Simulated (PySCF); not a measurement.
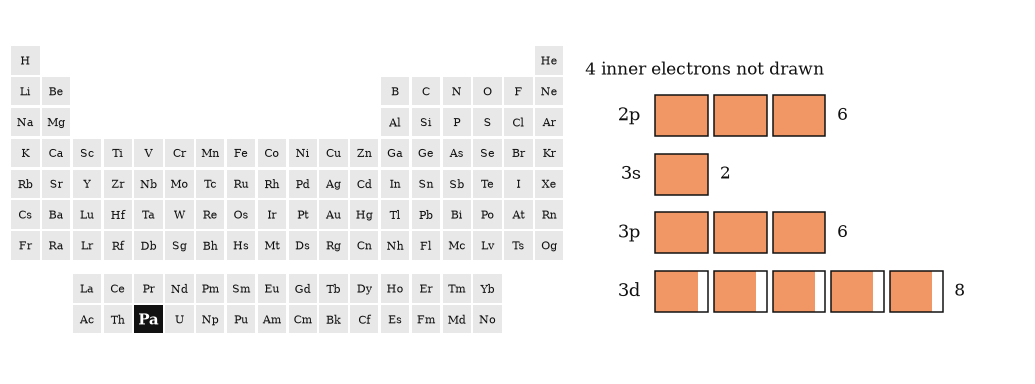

Left, the place of protactinium in the periodic table; right, the outer shells of the nominal configuration: a box for each of the 2l + 1 orbitals, shaded by the share of the shell that is filled, with the electron count at the right.

# Pa⁶⁵⁺: atomic calculation

Pa⁶⁵⁺, configuration 1s2 2s2 2p6 3s2 3p6 3d8, multiplicity 3. Computed at this level: unrestricted HF, even-tempered 16s10p7d4f3g, non-relativistic, point nucleus (PySCF).

**Input file**
```python
from pyscf import gto, scf, dft, mp, cc
mol = gto.M(atom="Pa 0 0 0", charge=65, spin=2, symmetry="D2h",
            basis=gto.etbs([(0, 16, 20, 2.5), (1, 10, 26, 2.5), (2, 7, 26, 2.5), (3, 4, 100, 2.7), (4, 3, 150, 2.7)]))
mf = scf.UHF(mol)
mf.irrep_nelec = {'Ag': (5, 3), 'B1g': (1, 1), 'B2g': (1, 1), 'B3g': (1, 1), 'B1u': (2, 2), 'B2u': (2, 2), 'B3u': (2, 2)}
mf.kernel()
```

The script is an equivalent of what the driver set up; the driver started from orbitals of its own, so the log can be shorter than this script's would be, and it computed the properties (radii, ⟨L²⟩, response) afterwards. It held the occupations shell by shell, which the script's counts by irreducible representation don't always enforce.

Hardware: 1 CPU thread, shared host.

Launched within a batch (the task file carries these settings):
```bash
OMP_NUM_THREADS=1 python <driver script> TASK.json OUT
```

**Log (extracts)**
```
damping factor = 0
level_shift factor = 0
DIIS = <class 'pyscf.scf.diis.CDIIS'>
diis_start_cycle = 1
diis_space = 10
diis_damp = 0
SCF conv_tol = 1e-09
SCF conv_tol_grad = None
number electrons alpha = 14  beta = 12
cycle= 1 E= -21057.7943917011  delta_E= -0.0103  |g|= 0.0471  |ddm|= 0.00688
cycle= 2 E= -21057.7943988851  delta_E= -7.18e-06  |g|= 0.00133  |ddm|= 0.000211
cycle= 3 E= -21057.7943988913  delta_E= -6.2e-09  |g|= 6.64e-06  |ddm|= 6.72e-06
cycle= 4 E= -21057.7943988913  delta_E= 3.27e-11  |g|= 1.88e-07  |ddm|= 5.32e-08
converged SCF energy = -21057.7943988913  <S^2> = 2.0000729  2S+1 = 3.0000486
```

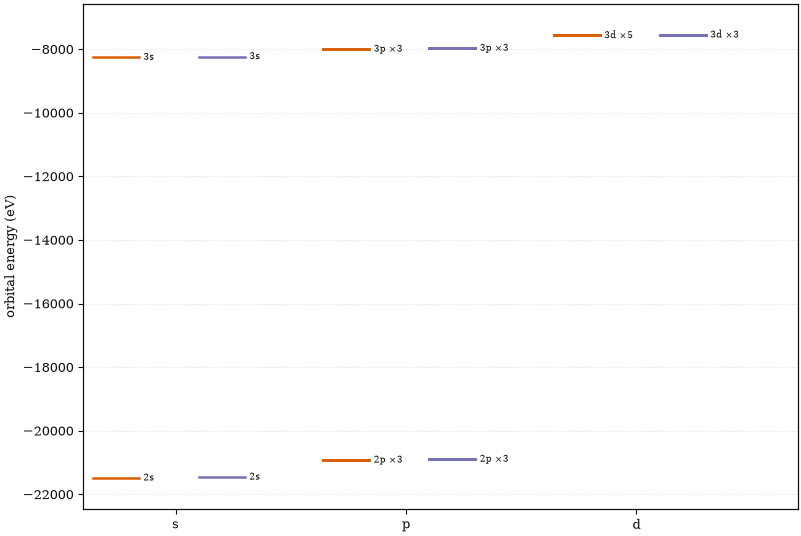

Orbital energies of the mean field, from the top down to −21.49 keV, by angular momentum, α spin at the left of each column and β at the right; ×n counts the orbitals under one label. The highest filled orbital is 3d β at −7542 eV, the lowest empty one d β at −7364 eV.

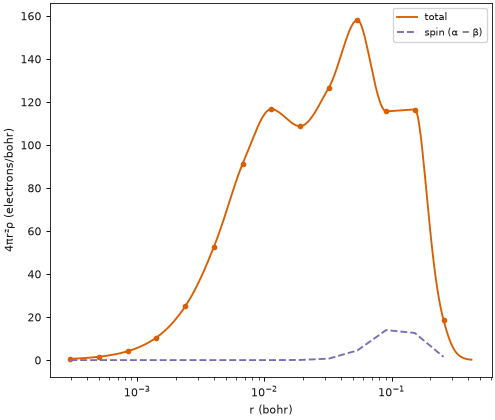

Spherically averaged radial density 4πr²ρ of the mean field and its spin part; markers are the stored points, which are sparse, and the line is a monotone interpolation between them. The largest stored value is 158 electrons/bohr at r = 0.054 bohr. Root-mean-square radii of the shells: 1s 0.0192, 2p 0.0642, 2s 0.0749, 3d 0.147, 3p 0.170, 3s 0.179 bohr.

**Results in brief**

| quantity | value |
| --- | --- |
| outcome | converged |
| total energy | −21057.7944 hartree |
| kinetic energy | 21061.7105 hartree |
| −E/T (1 by the virial theorem at the basis-set limit) | 0.9998 |
| ⟨S²⟩ | 2.000 |
| ⟨L²⟩ | 12.00 |
| SCF iterations | 4 |
| CPU time | 16 s (integrals apart) |

**Remarks**

Relativity is left out, which matters for an atom this heavy.
